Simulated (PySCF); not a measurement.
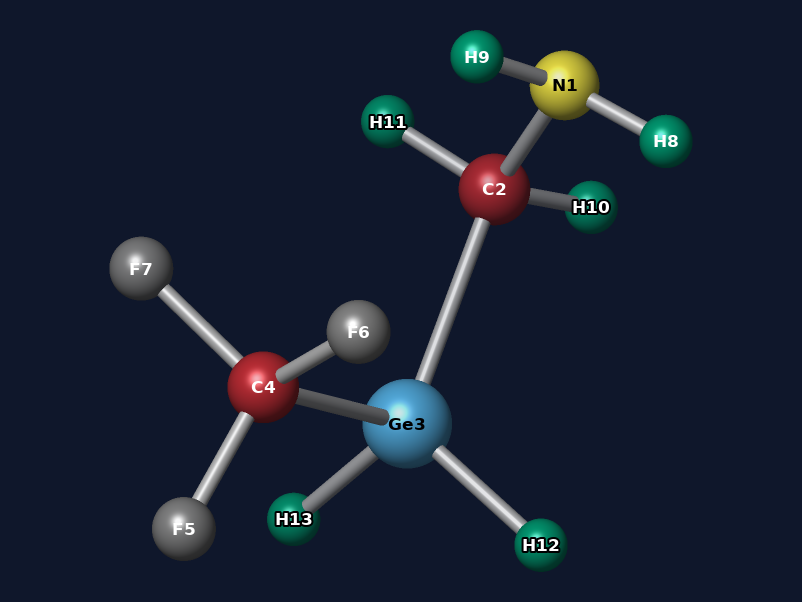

The computed structure is the end point of a GFN2-xTB optimisation. No frequency run is at hand to confirm it as a minimum. Electric field gradients from the ground-state density, B3LYP/pcJ-1 (pcSseg-1 on Ge) (PySCF 2.14.0), non-relativistic apart from any core potentials.

Give the largest field-gradient component, the quadrupole coupling constant and the asymmetry for 14N at N1 (Q = 20.44 mb), 73Ge at Ge3 (Q = −196 mb).

```csv
atom,V_zz (a.u.),e²qQ/h (MHz),η
N1,−1.158,−5.56,0.16
Ge3,0.960,−44.2,0.06
```

The geometry is semi-empirical. Around Ge such bond lengths and angles can be off by a tenth of an ångström or more and by several degrees, and values that hang on the shape move with them.

Time and hardware: the PySCF run behind this (13 atoms in its input) took 89 s of wall time on one thread of Intel Xeon Platinum 8488C, with a peak memory of 1.1 GiB. The host was shared with other jobs.
